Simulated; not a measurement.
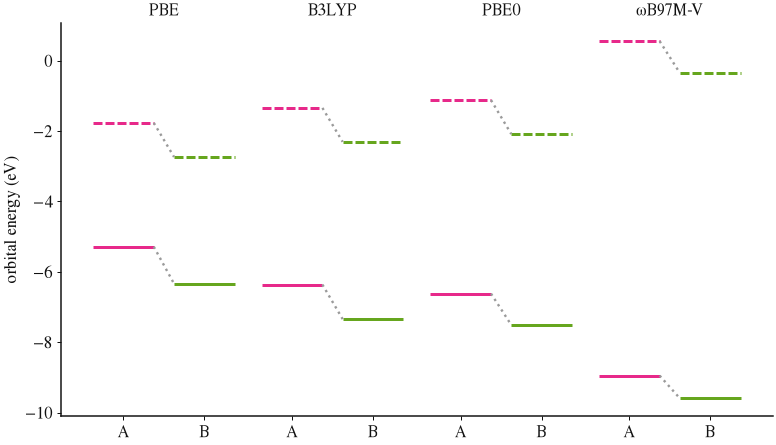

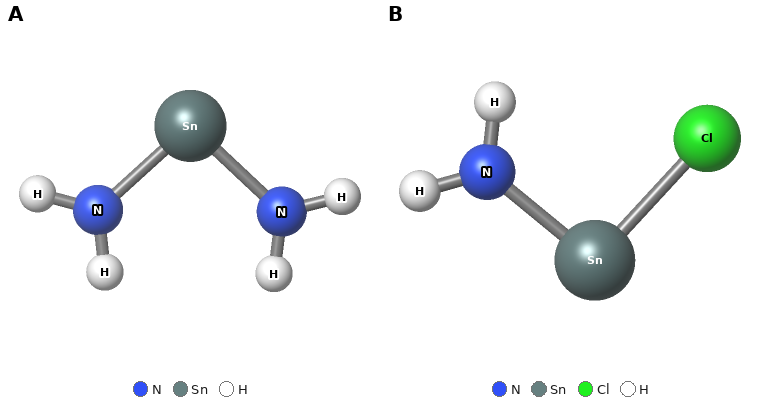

One change: A, SnN₂H₄ (SMILES [NH2][Sn][NH2]), becomes B, SnNH₂Cl (SMILES [NH2][Sn][Cl]). NH₂ on Sn is replaced by Cl. HOMO (solid) and LUMO (dashed) computed in def2-TZVPP at PBE0-D4/def2-TZVP geometries, both minima by their frequencies, gas phase. Empty levels above zero depend strongly on the basis.

What does the change do to HOMO and LUMO?

PBE: the HOMO falls by 1.05 eV, the LUMO falls by 0.97 eV, and the separation goes from 3.52 to 3.60 eV. B3LYP: the HOMO falls by 0.98 eV, the LUMO falls by 0.96 eV, and the separation goes from 5.02 to 5.04 eV. PBE0: the HOMO falls by 0.89 eV, the LUMO falls by 0.96 eV, and the separation goes from 5.50 to 5.43 eV. ωB97M-V: the HOMO falls by 0.65 eV, the LUMO falls by 0.91 eV, and the separation goes from 9.51 to 9.25 eV.

Do the functionals agree on the effect?

They agree on the direction for both levels; the HOMO shift lies between −1.05 and −0.65 eV and the LUMO shift between −0.97 and −0.91 eV, while the separations themselves differ by up to 6.0 eV between functionals.

Caveats: core potentials past krypton; spin-orbit coupling is left out, and with Sn it can shift these values.
